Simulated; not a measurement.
**Nudged elastic band, with input and output: BPNH$_{5}$Cl$_{2}$**

- system: BPNH$_{5}$Cl$_{2}$
- method: RKS PBE0-D4/def2-mTZVP

It belongs to a series of runs on one base structure; here: band between the two ends. Figures and captions count atoms from 1; the log counts them from 0 in places.

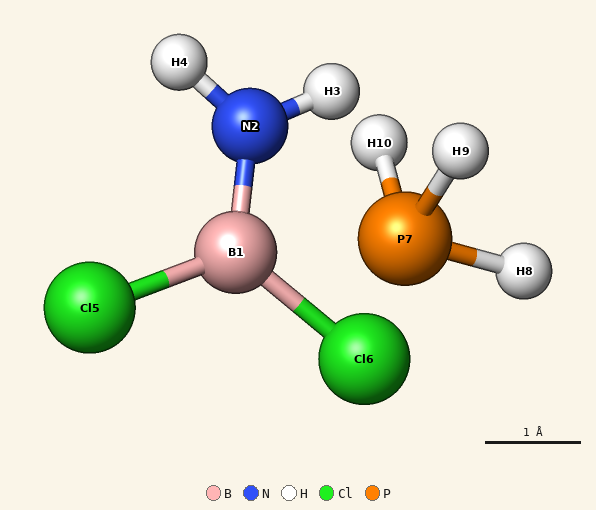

Fig. 1: The starting structure (ball-and-stick view, seen at a tilt; atoms are numbered from 1 in the order of the input). Bond lengths as drawn: B–Cl 1.77 Å, B–N 1.38 Å, H–N 1.01 Å and H–P 1.42 to 1.43 Å.

The input
```yaml
crystal:
  periodic: [false, false, false]
  atoms:
    - { symbol: B, position_ang: [0.240828, -0.57626, 0.2248] }
    - { symbol: "N", position_ang: [0.273626, -0.98585, 1.54618] }
    - { symbol: H, position_ang: [-0.554327, -1.260896, 2.05031] }
    - { symbol: H, position_ang: [1.12993, -1.049246, 2.073483] }
    - { symbol: Cl, position_ang: [1.730323, -0.123621, -0.607342] }
    - { symbol: Cl, position_ang: [-1.302727, -0.498524, -0.637056] }
    - { symbol: P, position_ang: [-0.943078, 3.091762, 0.80331] }
    - { symbol: H, position_ang: [-2.308557, 2.711524, 0.677401] }
    - { symbol: H, position_ang: [-1.209656, 4.02612, 1.845902] }
    - { symbol: H, position_ang: [-0.647261, 2.039391, 1.71471] }
basis:
  gaussian: { orbitals: def2-mTZVP }
hamiltonian:
  xc: pbe0
  dispersion: d4
neb:
  order_check: false
  images: 5
  f_tol: 0.05
  max_iterations: 60
  final_atoms:
    - { symbol: B, position_ang: [-0.22200871, 0.57664482, 0.23606331] }
    - { symbol: "N", position_ang: [-0.23871338, -0.08211509, 1.70966327] }
    - { symbol: H, position_ang: [0.02961507, -1.06562521, 1.65348467] }
    - { symbol: H, position_ang: [0.41794498, 0.3925324, 2.3266979] }
    - { symbol: Cl, position_ang: [1.52511891, 0.34798013, -0.32499103] }
    - { symbol: Cl, position_ang: [-1.44143526, -0.43916106, -0.71264744] }
    - { symbol: P, position_ang: [-0.7294955, 2.4766125, 0.25778284] }
    - { symbol: H, position_ang: [-1.8831569, 2.33349857, 1.08893488] }
    - { symbol: H, position_ang: [0.12117522, 2.86303717, 1.33810064] }
    - { symbol: H, position_ang: [-1.16994342, -0.02900423, 2.11860896] }
  initial_path:
    images:
      - { positions_ang: [[0.240828, -0.57626, 0.2248], [0.273626, -0.98585, 1.54618], [-0.554327, -1.260896, 2.05031], [1.12993, -1.049246, 2.073483], [1.730323, -0.123621, -0.607342], [-1.302727, -0.498524, -0.637056], [-0.943078, 3.091762, 0.80331], [-2.308557, 2.711524, 0.677401], [-1.209656, 4.02612, 1.845902], [-0.647261, 2.039391, 1.71471]] }
      - { positions_ang: [[0.16004075, -0.37550341, 0.14326443], [0.18303659, -0.66531795, 1.6572951], [-0.66092547, -0.94384902, 2.16811347], [1.04653, -0.62176215, 2.18730784], [1.68941653, -0.06537463, -0.72234221], [-1.40648172, -0.31564703, -0.74024294], [-0.84332575, 2.72883234, 0.77914111], [-2.18982218, 2.57005815, 0.53766402], [-1.02170215, 3.34844813, 1.94751634], [-0.5476656, 1.71451555, 1.73398084]] }
      - { positions_ang: [[0.0792535, -0.17474681, 0.06172887], [0.09244717, -0.3447859, 1.7684102], [-0.76752393, -0.62680204, 2.28591695], [0.96313001, -0.1942783, 2.30113268], [1.64851006, -0.00712827, -0.83734242], [-1.51023645, -0.13277006, -0.84342988], [-0.74357349, 2.36590268, 0.75497222], [-2.07108736, 2.4285923, 0.39792704], [-0.8337483, 2.67077627, 2.04913067], [-0.44807021, 1.38964011, 1.75325168]] }
      - { positions_ang: [[-0.00153374, 0.02600978, -0.0198067], [0.00185776, -0.02425384, 1.87952531], [-0.8741224, -0.30975505, 2.40372042], [0.87973001, 0.23320556, 2.41495752], [1.60760358, 0.0511181, -0.95234264], [-1.61399117, 0.05010692, -0.94661683], [-0.64382124, 2.00297302, 0.73080334], [-1.95235254, 2.28712645, 0.25819005], [-0.64579445, 1.9931044, 2.15074501], [-0.34847481, 1.06476466, 1.77252252]] }
      - { positions_ang: [[-0.0750254, 0.2095548, 0.06548331], [-0.07833262, -0.04354093, 1.82290463], [-0.57287657, -0.56171177, 2.15364184], [0.72580167, 0.2863145, 2.38553765], [1.58010869, 0.15007211, -0.74322543], [-1.55647253, -0.11298241, -0.86862703], [-0.67237932, 2.16085285, 0.57312984], [-1.92928733, 2.30258382, 0.53510499], [-0.3901379, 2.28308199, 1.87986355], [-0.62229768, 0.70017503, 1.88788466]] }
      - { positions_ang: [[-0.14851705, 0.39309981, 0.15077331], [-0.158523, -0.06282801, 1.76628395], [-0.27163075, -0.81366849, 1.90356325], [0.57187332, 0.33942345, 2.35611777], [1.5526138, 0.24902612, -0.53410823], [-1.4989539, -0.27607173, -0.79063724], [-0.70093741, 2.31873268, 0.41545634], [-1.90622211, 2.3180412, 0.81201993], [-0.13448134, 2.57305958, 1.6089821], [-0.89612055, 0.3355854, 2.00324681]] }
      - { positions_ang: [[-0.22200871, 0.57664482, 0.23606331], [-0.23871338, -0.08211509, 1.70966327], [0.02961507, -1.06562521, 1.65348467], [0.41794498, 0.3925324, 2.3266979], [1.52511891, 0.34798013, -0.32499103], [-1.44143526, -0.43916106, -0.71264744], [-0.7294955, 2.4766125, 0.25778284], [-1.8831569, 2.33349857, 1.08893488], [0.12117522, 2.86303717, 1.33810064], [-1.16994342, -0.02900423, 2.11860896]] }
```

Machine: 4 threads of Intel Xeon (Sapphire Rapids), 32 GiB of memory available, shared host.

Run as:
```bash
dft run input.yaml --threads 4 --pin off --max-ram 5120MiB --backend cpu --events-out ev --progress --plain --runs-dir out
```

Log
```
Engine: dft, x86_64-unknown-linux-gnu
Functional definition: PBE0
  parameter a = 0.25
  parameter kappa = 0.804
  parameter beta = 0.06672455060314922
  exchange = (1 - a)*pbe_x(kappa = kappa, mu = beta*pi^2/3) + a*exact_x
  correlation = pbe_c(beta = beta)
1155 factors; integrals over basis functions are off by at most 5.9e-4 eV
mean field evaluation 1: about -36565.7968 eV, gradient 5.6e1 eV
mean field evaluation 2: about -36558.8723 eV, gradient 7.6e1 eV
mean field evaluation 4: about -36571.6860 eV, gradient 2.5e0 eV
mean field evaluation 8: about -36571.7531 eV, gradient 2.6e-1 eV
mean field evaluation 16: about -36571.7533 eV, gradient 1.9e-5 eV
mean field -36571.75327765 eV, -1343.9871437290 hartree, gradient 1.9e-5 eV, S^2 0.000000; 0 other end points of the search recorded, 0 dependent functions left out
the calculation of the forces begins
reference -36571.75331262 eV, -1343.9871450140 hartree; 33, 33 occupied and 86, 86 virtual orbitals, 1155 factors
1155 factors; integrals over basis functions are off by at most 9.2e-4 eV
mean field evaluation 32: about -36571.7827 eV, gradient 5.4e-5 eV
mean field -36571.78269190 eV, -1343.9882246828 hartree, gradient 5.4e-5 eV, S^2 0.000000; 0 other end points of the search recorded, 0 dependent functions left out
[... from here on the field's lines of each further geometry are left out, up to the last ...]
NEB iter   1: max|band force component| = 2.345e1 eV/Å  barrier→ = 6.9708 eV  barrier← = 7.0622 eV  Δτ_max = 0.1986 Å  (186 SCF iters)
NEB iter   2: max|band force component| = 4.396e0 eV/Å  barrier→ = 4.3039 eV  barrier← = 4.3953 eV  Δτ_max = 0.2000 Å  (152 SCF iters)
NEB iter   3: max|band force component| = 6.048e0 eV/Å  barrier→ = 3.2182 eV  barrier← = 3.3096 eV  Δτ_max = 0.1005 Å  (151 SCF iters)
NEB iter   4: max|band force component| = 1.193e0 eV/Å  barrier→ = 2.8686 eV  barrier← = 2.9601 eV  Δτ_max = 0.1998 Å  (141 SCF iters)
NEB iter   5: max|band force component| = 7.370e-1 eV/Å  barrier→ = 2.3846 eV  barrier← = 2.4760 eV  Δτ_max = 0.2000 Å  (145 SCF iters)
NEB iter   6: max|band force component| = 7.599e-1 eV/Å  barrier→ = 2.2063 eV  barrier← = 2.2977 eV  Δτ_max = 0.1006 Å  (145 SCF iters)
NEB iter   7: max|band force component| = 7.500e-1 eV/Å  barrier→ = 2.0550 eV  barrier← = 2.1465 eV  Δτ_max = 0.0997 Å  (143 SCF iters)
NEB iter   8: max|band force component| = 7.598e-1 eV/Å  barrier→ = 1.8988 eV  barrier← = 1.9903 eV  Δτ_max = 0.0502 Å  (143 SCF iters)
NEB iter   9: max|band force component| = 6.840e-1 eV/Å  barrier→ = 1.7669 eV  barrier← = 1.8583 eV  Δτ_max = 0.0500 Å  (142 SCF iters)
NEB iter  10: max|band force component| = 5.110e-1 eV/Å  barrier→ = 1.7343 eV  barrier← = 1.8257 eV  Δτ_max = 0.0501 Å  (143 SCF iters)
NEB iter  11: max|band force component| = 1.167e0 eV/Å  barrier→ = 1.7118 eV  barrier← = 1.8033 eV  CI = image 3  Δτ_max = 0.0502 Å  (144 SCF iters)
NEB iter  12: max|band force component| = 1.290e0 eV/Å  barrier→ = 1.7516 eV  barrier← = 1.8430 eV  CI = image 3  Δτ_max = 0.1009 Å  (145 SCF iters)
NEB iter  13: max|band force component| = 1.278e0 eV/Å  barrier→ = 1.7895 eV  barrier← = 1.8809 eV  CI = image 3  Δτ_max = 0.1990 Å  (139 SCF iters)
NEB iter  14: max|band force component| = 1.271e0 eV/Å  barrier→ = 1.8959 eV  barrier← = 1.9873 eV  CI = image 3  Δτ_max = 0.1992 Å  (139 SCF iters)
NEB iter  15: max|band force component| = 8.099e-1 eV/Å  barrier→ = 2.0738 eV  barrier← = 2.1652 eV  CI = image 3  Δτ_max = 0.1983 Å  (138 SCF iters)
NEB iter  16: max|band force component| = 8.623e-1 eV/Å  barrier→ = 2.1893 eV  barrier← = 2.2808 eV  CI = image 3  Δτ_max = 0.0969 Å  (141 SCF iters)
NEB iter  17: max|band force component| = 6.525e-1 eV/Å  barrier→ = 2.0961 eV  barrier← = 2.1876 eV  CI = image 3  Δτ_max = 0.1642 Å  (145 SCF iters)
NEB iter  18: max|band force component| = 3.052e-1 eV/Å  barrier→ = 2.0031 eV  barrier← = 2.0945 eV  CI = image 3  Δτ_max = 0.1892 Å  (146 SCF iters)
NEB iter  19: max|band force component| = 3.575e-1 eV/Å  barrier→ = 1.9459 eV  barrier← = 2.0373 eV  CI = image 3  Δτ_max = 0.0950 Å  (142 SCF iters)
NEB iter  20: max|band force component| = 3.066e-1 eV/Å  barrier→ = 1.9211 eV  barrier← = 2.0126 eV  CI = image 3  Δτ_max = 0.1481 Å  (142 SCF iters)
NEB iter  21: max|band force component| = 2.173e-1 eV/Å  barrier→ = 1.9124 eV  barrier← = 2.0038 eV  CI = image 3  Δτ_max = 0.0485 Å  (140 SCF iters)
NEB iter  22: max|band force component| = 1.688e-1 eV/Å  barrier→ = 1.9082 eV  barrier← = 1.9997 eV  CI = image 3  Δτ_max = 0.1865 Å  (137 SCF iters)
NEB iter  23: max|band force component| = 3.690e-1 eV/Å  barrier→ = 1.9077 eV  barrier← = 1.9991 eV  CI = image 3  Δτ_max = 0.0709 Å  (135 SCF iters)
NEB iter  24: max|band force component| = 9.976e-2 eV/Å  barrier→ = 1.9046 eV  barrier← = 1.9961 eV  CI = image 3  Δτ_max = 0.0461 Å  (138 SCF iters)
the calculation of the forces begins
reference -36571.70741109 eV, -1343.9854581639 hartree; 33, 33 occupied and 86, 86 virtual orbitals, 1155 factors
1155 factors; integrals over basis functions are off by at most 5.9e-4 eV
mean field evaluation 1024: about -36569.4583 eV, gradient 1.0e1 eV
mean field -36569.78987050 eV, -1343.9149898471 hartree, gradient 2.4e-5 eV, S^2 0.000000; 1 other end points of the search recorded, 0 dependent functions left out
the calculation of the forces begins
reference -36569.78990238 eV, -1343.9149910187 hartree; 33, 33 occupied and 86, 86 virtual orbitals, 1155 factors
NEB iter  25: max|band force component| = 3.740e-2 eV/Å  barrier→ = 1.9045 eV  barrier← = 1.9960 eV  CI = image 3  Δτ_max = 0.0000 Å  (255 SCF iters)
```

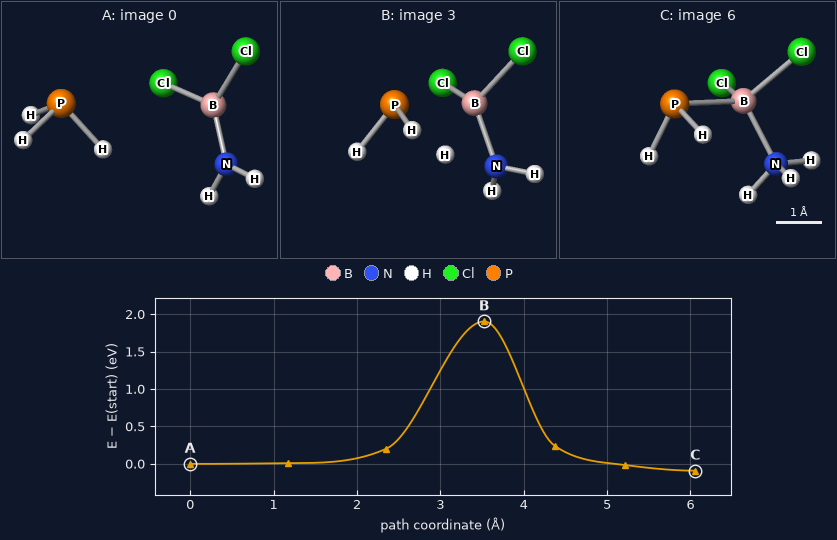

Fig. 2: Images of the last band (counted from 0; ball-and-stick, seen at a tilt) above the energy along the path; the line is a cubic interpolation that uses the forces. The highest image is number 3, 1.905 eV above the start and 1.996 eV above the end (the climbing image); the end lies 0.091 eV below the start. The path is 6.06 Å long. The band converged in 25 iterations.

```
Total energy: -36570.05415060 eV, -1343.9247019614 hartree
Atom 0 at    -0.069124     0.236577     0.304706 Å, force    -0.037651     0.004016     0.024802 eV/Å
Atom 1 at    -0.139138    -0.251458     1.738343 Å, force     0.023073    -0.012161     0.006401 eV/Å
Atom 2 at    -0.825157    -0.962311     1.955992 Å, force    -0.004684     0.012214    -0.003706 eV/Å
Atom 3 at     0.736935    -0.385898     2.225980 Å, force    -0.006014     0.002190    -0.002079 eV/Å
Atom 4 at     1.612666     0.474564    -0.299207 Å, force     0.013078     0.014782    -0.003757 eV/Å
Atom 5 at    -1.278432    -0.545500    -0.780749 Å, force    -0.009687    -0.011014    -0.012095 eV/Å
Atom 6 at    -0.846814     2.361699     0.436050 Å, force     0.027850     0.002515    -0.003974 eV/Å
Atom 7 at    -2.091232     2.336092     1.127139 Å, force     0.004563    -0.012217     0.002160 eV/Å
Atom 8 at    -0.108810     3.026011     1.456198 Å, force    -0.005401     0.007726    -0.000719 eV/Å
Atom 9 at    -0.581794     1.084625     1.527247 Å, force    -0.005126    -0.008051    -0.007034 eV/Å
Dipole moment:    -0.098978    -0.095669     0.806190 e Å
this run last wrote the band of iteration 25 to [file]
```

The last band as extended XYZ (Å, eV, eV/Å)
```
10
Properties=species:S:1:pos:R:3:forces:R:3 image=0 energy=-36571.95864
B     0.2408   -0.5763    0.2248    0.0008  -0.0072  -0.0007
N     0.2736   -0.9859    1.5462   -0.0004   0.0075  -0.0106
H    -0.5543   -1.2609    2.0503    0.0015  -0.0011   0.0061
H     1.1299   -1.0492    2.0735    0.0010  -0.0023   0.0052
Cl    1.7303   -0.1236   -0.6073   -0.0016   0.0018   0.0022
Cl   -1.3027   -0.4985   -0.6371   -0.0022   0.0018  -0.0023
P    -0.9431    3.0918    0.8033   -0.0195   0.0105   0.0174
H    -2.3086    2.7115    0.6774    0.0163   0.0031  -0.0001
H    -1.2097    4.0261    1.8459    0.0049  -0.0162  -0.0162
H    -0.6473    2.0394    1.7147   -0.0007   0.0022  -0.0011
10
Properties=species:S:1:pos:R:3:forces:R:3 image=1 energy=-36571.94996
B     0.2584   -0.5701    0.2164   -0.0044  -0.0093   0.0052
N     0.1590   -0.9657    1.5393    0.0119   0.0111   0.0140
H    -0.6730   -1.3869    1.9211    0.0007  -0.0048  -0.0096
H     0.9165   -0.8608    2.1957    0.0028  -0.0071  -0.0034
Cl    1.7519    0.1611   -0.3813   -0.0068  -0.0080  -0.0006
Cl   -1.1140   -0.7854   -0.8756    0.0026   0.0012  -0.0064
P    -1.1415    2.9655    0.6938    0.0014   0.0065   0.0006
H    -2.4329    2.9294    1.2921    0.0002   0.0033  -0.0007
H    -0.6679    3.9756    1.5781   -0.0062   0.0070   0.0031
H    -0.6474    1.9117    1.5121   -0.0022   0.0002  -0.0022
10
Properties=species:S:1:pos:R:3:forces:R:3 image=2 energy=-36571.75656
B     0.1647   -0.3305    0.2442    0.0707  -0.2963  -0.0163
N     0.0581   -0.6794    1.5820    0.0906  -0.1948  -0.0602
H    -0.7784   -1.0858    1.9690    0.0072  -0.0465   0.0219
H     0.7911   -0.4985    2.2489    0.0200  -0.0484   0.0184
Cl    1.6525    0.4065   -0.3572    0.0231  -0.0558  -0.0330
Cl   -1.1856   -0.6455   -0.8529    0.0599  -0.0525  -0.0181
P    -0.9996    2.6234    0.6312   -0.0525   0.1303   0.0612
H    -2.2685    2.7167    1.2614   -0.0869   0.1947   0.0491
H    -0.3230    3.4184    1.5942   -0.0772   0.1955   0.0455
H    -0.7023    1.4490    1.3709   -0.0549   0.1737  -0.0687
10
Properties=species:S:1:pos:R:3:forces:R:3 image=3 energy=-36570.05412
B    -0.0691    0.2366    0.3047   -0.0377   0.0040   0.0248
N    -0.1391   -0.2515    1.7383    0.0231  -0.0122   0.0064
H    -0.8252   -0.9623    1.9560   -0.0047   0.0122  -0.0037
H     0.7369   -0.3859    2.2260   -0.0060   0.0022  -0.0021
Cl    1.6127    0.4746   -0.2992    0.0131   0.0148  -0.0038
Cl   -1.2784   -0.5455   -0.7807   -0.0097  -0.0110  -0.0121
P    -0.8468    2.3617    0.4360    0.0278   0.0025  -0.0040
H    -2.0912    2.3361    1.1271    0.0046  -0.0122   0.0022
H    -0.1088    3.0260    1.4562   -0.0054   0.0077  -0.0007
H    -0.5818    1.0846    1.5272   -0.0051  -0.0081  -0.0070
10
Properties=species:S:1:pos:R:3:forces:R:3 image=4 energy=-36571.71634
B    -0.1464    0.4891    0.2085   -0.1112   0.3342  -0.1239
N    -0.1929   -0.0810    1.7326   -0.0855   0.2286  -0.0144
H    -0.8263   -0.8671    1.8800   -0.0022   0.1193  -0.1092
H     0.7164   -0.2998    2.1398   -0.0333   0.1059  -0.1149
Cl    1.6134    0.4479   -0.3159    0.0128  -0.0274  -0.0123
Cl   -1.2746   -0.5713   -0.7809    0.0125  -0.0339  -0.0140
P    -0.8279    2.3870    0.2588    0.0448   0.0370  -0.2233
H    -2.0099    2.2094    1.0555    0.1069  -0.1717  -0.0965
H    -0.0687    2.8907    1.3690    0.0476  -0.1742  -0.1062
H    -0.5741    0.7696    2.1442    0.0076  -0.4176   0.8148
10
Properties=species:S:1:pos:R:3:forces:R:3 image=5 energy=-36571.97442
B    -0.1813    0.5700    0.2325   -0.0090   0.0131   0.0080
N    -0.2245   -0.0631    1.7308   -0.0046   0.0073   0.0019
H    -0.4319   -1.0613    1.6971    0.0729  -0.0327  -0.0285
H     0.6719    0.0620    2.1984   -0.0078   0.0692   0.0111
Cl    1.5794    0.3782   -0.2978   -0.0105  -0.0227  -0.0016
Cl   -1.3569   -0.4735   -0.7403   -0.0259   0.0133   0.0132
P    -0.7486    2.4561    0.2307    0.0183   0.0118  -0.0094
H    -1.9547    2.2523    0.9733    0.0144   0.0126  -0.0156
H    -0.0003    2.8610    1.3800    0.0197  -0.0045  -0.0058
H    -0.9439    0.3928    2.2870   -0.0675  -0.0673   0.0267
10
Properties=species:S:1:pos:R:3:forces:R:3 image=6 energy=-36572.05008
B    -0.2220    0.5766    0.2361    0.0022   0.0065  -0.0048
N    -0.2387   -0.0821    1.7097   -0.0040  -0.0081  -0.0254
H     0.0296   -1.0656    1.6535    0.0008  -0.0050   0.0103
H     0.4179    0.3925    2.3267    0.0045   0.0038   0.0058
Cl    1.5251    0.3480   -0.3250   -0.0034   0.0039   0.0012
Cl   -1.4414   -0.4392   -0.7126    0.0001   0.0008   0.0067
P    -0.7295    2.4766    0.2578   -0.0004  -0.0012  -0.0237
H    -1.8832    2.3335    1.0889   -0.0069  -0.0059   0.0034
H     0.1212    2.8630    1.3381    0.0129   0.0068   0.0169
H    -1.1699   -0.0290    2.1186   -0.0058  -0.0015   0.0096
```

Key numbers

- outcome: converged
- highest image above the start: 1.905 eV
- highest image above the end: 1.996 eV
- wall time: 3.1 min (CPU time 11 min)
- peak memory: 0.31 GiB

Whether the highest image is a saddle point, and of what order, was not checked.
